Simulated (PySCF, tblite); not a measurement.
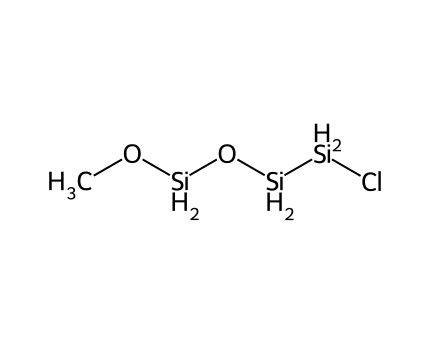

A structural formula.

> Write the SMILES.

CO[SiH2]O[SiH2][SiH2]Cl

> What is the molecular formula?

CH9ClO2Si3.

More results for the same structure follow; atom numbers are the same in all pictures, views and colours differ. The geometry was computed by an optimisation with GFN2-xTB. A GFN2-xTB frequency run at this geometry shows a minimum.

Geometry

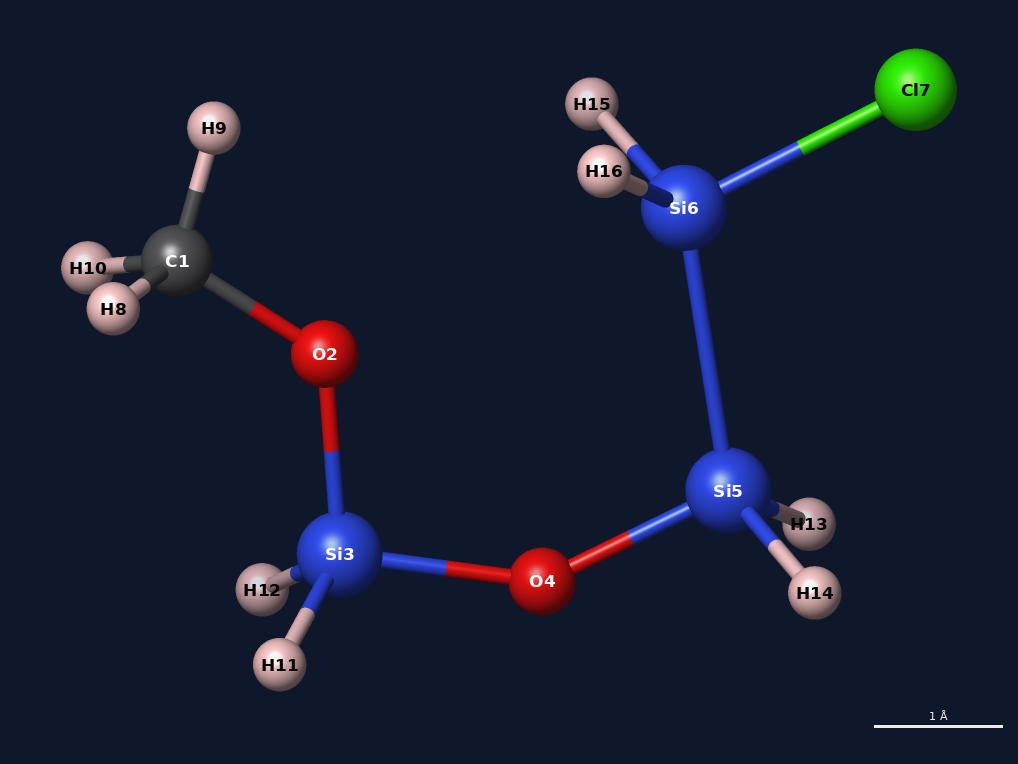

A GFN2-xTB frequency run at this geometry shows a minimum.

List the bonds and their lengths.

```
   bond  length (Å)   order
  C1–O2       1.396  single
  C1–H8       1.093  single
  C1–H9       1.090  single
 C1–H10       1.092  single
 O2–Si3       1.624  single
 Si3–O4       1.609  single
Si3–H11       1.459  single
Si3–H12       1.459  single
 O4–Si5       1.631  single
Si5–Si6       2.306  single
Si5–H13       1.469  single
Si5–H14       1.470  single
Si6–Cl7       2.044  single
Si6–H15       1.469  single
Si6–H16       1.469  single
```

Electronic properties

A GFN2-xTB frequency run at this geometry shows a minimum. Properties computed with PBE0/pcSseg-1, gas phase (PySCF 2.14.0).

Computed properties:

- dipole moment: 3.49 D
- HOMO energy (Kohn–Sham orbital): −8.03 eV
- LUMO energy (Kohn–Sham orbital): −0.63 eV
- HOMO–LUMO gap: 7.41 eV

Charges

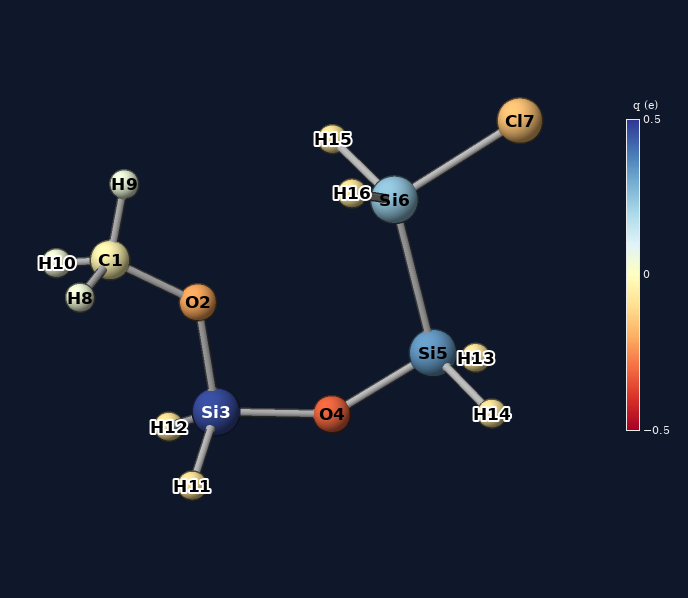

Atoms are coloured by their Hirshfeld charges. A GFN2-xTB frequency run at this geometry shows a minimum. Properties computed with PBE0/pcSseg-1, gas phase (PySCF 2.14.0).

Give the Hirshfeld charges atom by atom.

```csv
atom,value (e)
C1,−0.03
O2,−0.21
Si3,0.46
O4,−0.31
Si5,0.33
Si6,0.24
Cl7,−0.16
H8,0.05
H9,0.05
H10,0.05
H11,−0.08
H12,−0.08
H13,−0.08
H14,−0.08
H15,−0.08
H16,−0.08
```

NMR shielding

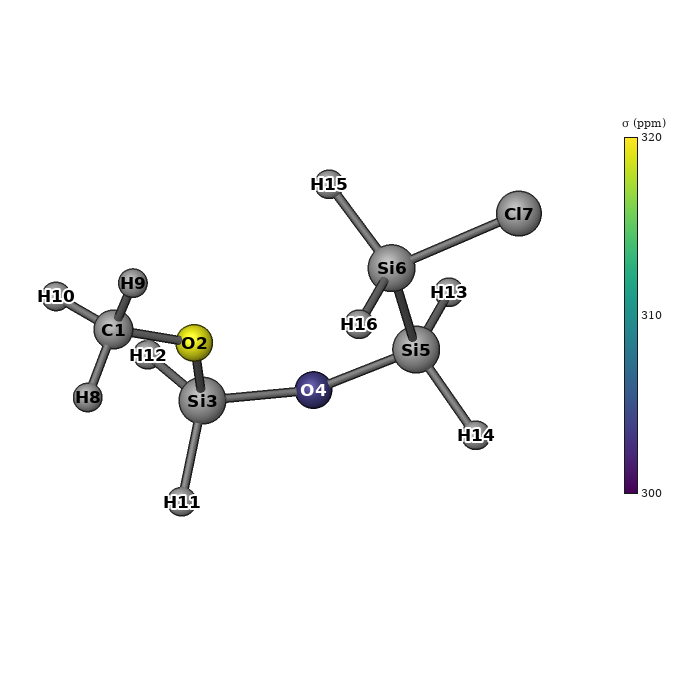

Atoms are coloured by their isotropic NMR shieldings (O only, the others grey). A GFN2-xTB frequency run at this geometry shows a minimum. Level of theory: GIAO PBE0/pcSseg-1 NMR shielding, non-relativistic, gas phase (PySCF 2.14.0).

List the isotropic NMR shieldings of the O atoms.

```json
{"atom": "O2", "σ (ppm)": "319.2"}
{"atom": "O4", "σ (ppm)": "303.7"}
```

Quadrupole coupling

A GFN2-xTB frequency run at this geometry shows a minimum. Electric field gradients from the ground-state density, PBE0/pcSseg-1 (PySCF 2.14.0), non-relativistic apart from any core potentials.

Give the largest field-gradient component, the quadrupole coupling constant and the asymmetry for 17O at O2 (Q = −25.6 mb), 17O at O4 (Q = −25.6 mb), 35Cl at Cl7 (Q = −81.7 mb), 2H at H8 (Q = 2.86 mb), 2H at H9 (Q = 2.86 mb).

```tsv
atom	V_zz (a.u.)	e²qQ/h (MHz)	η
O2	1.676	−10.08	0.52
O4	1.061	−6.38	0.26
Cl7	2.144	−41.2	0.03
H8	0.296	0.199	0.08
H9	0.301	0.202	0.07
```

The geometry is semi-empirical. Around Si such bond lengths and angles can be off by a tenth of an ångström or more and by several degrees, and values that hang on the shape move with them.

Wall-clock with 16 atoms in the input: PBE0/pcSseg-1 NMR shielding in PySCF, 45 s, on one thread of Intel Xeon Platinum 8259CL. The hosts were shared with other jobs.
